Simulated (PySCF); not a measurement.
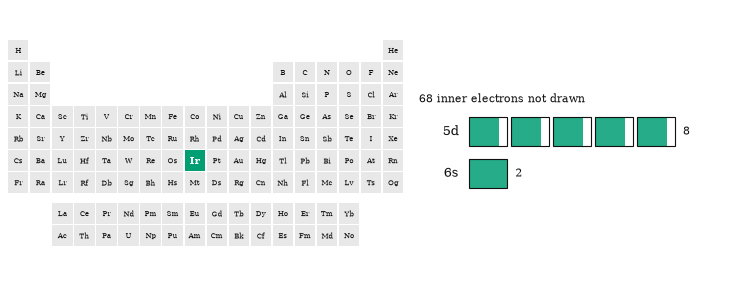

Figure 1. Left, the place of iridium in the periodic table; right, the outer shells of the nominal configuration: a box for each of the 2l + 1 orbitals, shaded by the share of the shell that is filled, with the electron count at the right.

**Atomic calculation, with input and output: Ir⁻**

Ir⁻, configuration 1s2 2s2 2p6 3s2 3p6 3d10 4s2 4p6 4d10 4f14 5s2 5p6 5d8 6s2, multiplicity 3. Computed at this level: unrestricted PBE, aug-cc-pVTZ-PP with ECP60, scalar-relativistic core potential (PySCF).

### Input
```python
from pyscf import gto, scf, dft, mp, cc
mol = gto.M(atom="Ir 0 0 0", charge=-1, spin=2, symmetry="D2h",
            basis="aug-cc-pVTZ-PP",
            ecp="aug-cc-pVTZ-PP")
mf = dft.UKS(mol, xc="PBE")
mf.irrep_nelec = {'Ag': (4, 2), 'B1g': (1, 1), 'B2g': (1, 1), 'B3g': (1, 1), 'B1u': (1, 1), 'B2u': (1, 1), 'B3u': (1, 1)}
mf.kernel()
```

The script is an equivalent of what the driver set up; the driver started from orbitals of its own, so the log can be shorter than this script's would be, and it computed the properties (radii, ⟨L²⟩, response) afterwards. It held the occupations shell by shell, which the script's counts by irreducible representation don't always enforce.

Hardware: 1 CPU thread, shared host.

### Output (extracts)
```
damping factor = 0
level_shift factor = 0
DIIS = <class 'pyscf.scf.diis.CDIIS'>
diis_start_cycle = 1
diis_space = 10
diis_damp = 0
SCF conv_tol = 1e-09
SCF conv_tol_grad = None
number electrons alpha = 10  beta = 8
XC functionals = PBE
    J. P. Perdew, K. Burke, and M. Ernzerhof.,  Phys. Rev. Lett. 77, 3865 (1996)
    J. P. Perdew, K. Burke, and M. Ernzerhof.,  Phys. Rev. Lett. 78, 1396 (1997)
    J. P. Perdew, K. Burke, and M. Ernzerhof.,  Phys. Rev. Lett. 77, 3865 (1996)
    J. P. Perdew, K. Burke, and M. Ernzerhof.,  Phys. Rev. Lett. 78, 1396 (1997)
cycle= 1 E= -104.513320833657  delta_E= -0.0203  |g|= 0.076  |ddm|= 0.552
cycle= 2 E= -104.505397513016  delta_E= 0.00792  |g|= 0.151  |ddm|= 0.154
cycle= 3 E= -104.515482149754  delta_E= -0.0101  |g|= 0.0106  |ddm|= 0.146
cycle= 4 E= -104.515569692442  delta_E= -8.75e-05  |g|= 0.00159  |ddm|= 0.0231
cycle= 5 E= -104.515571184815  delta_E= -1.49e-06  |g|= 0.000116  |ddm|= 0.00179
cycle= 6 E= -104.515571198381  delta_E= -1.36e-08  |g|= 1.61e-06  |ddm|= 0.000302
cycle= 7 E= -104.515571198383  delta_E= -2.44e-12  |g|= 1.87e-07  |ddm|= 3.31e-06
converged SCF energy = -104.515571198383  <S^2> = 2.0136314  2S+1 = 3.0090739
```

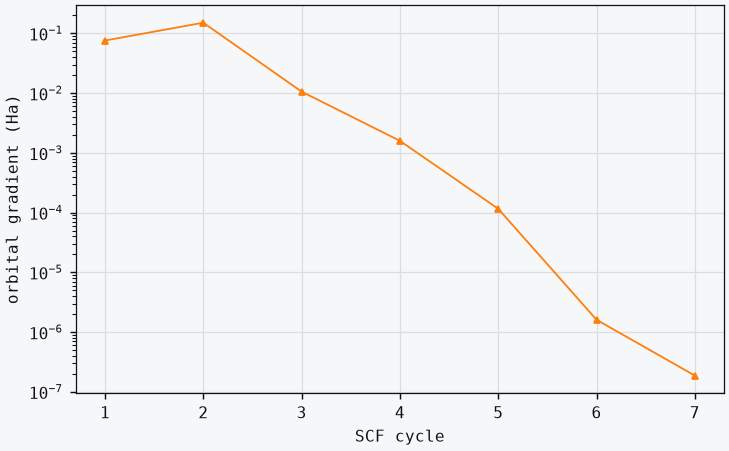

Figure 2. Convergence: orbital gradient against the SCF cycle. The residual falls almost steadily, with no more than small rises or pauses. It goes from 0.076 to 1.9×10⁻⁷ in 7 steps.

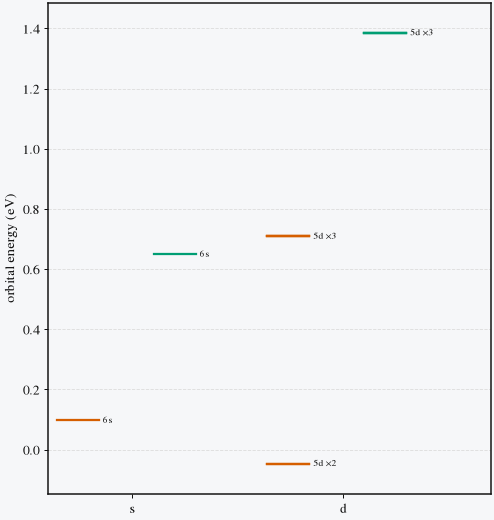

Figure 3. Orbital energies of the mean field, from the top down to −0.0466 eV, by angular momentum, α spin at the left of each column and β at the right; ×n counts the orbitals under one label. The highest filled orbital is 5d β at 1.38 eV, the lowest empty one d β at 2.19 eV. A filled level above zero isn't a property of the atom (see the remarks).

### Key numbers

| quantity | value |
| --- | --- |
| outcome | converged; a filled orbital lies above zero |
| total energy (valence electrons, under a core potential) | −104.515571 hartree |
| ⟨S²⟩ | 2.014 |
| ⟨L²⟩ | 12.03 |
| SCF iterations | 7 |
| CPU time | 2.8 s (integrals apart) |

### Remarks

The highest filled orbital (5d, 1.38 eV) lies above zero. That is common for anions, where the functional's self-interaction leaves the outer electrons unbound; only the finite basis holds them, so such levels depend on it.
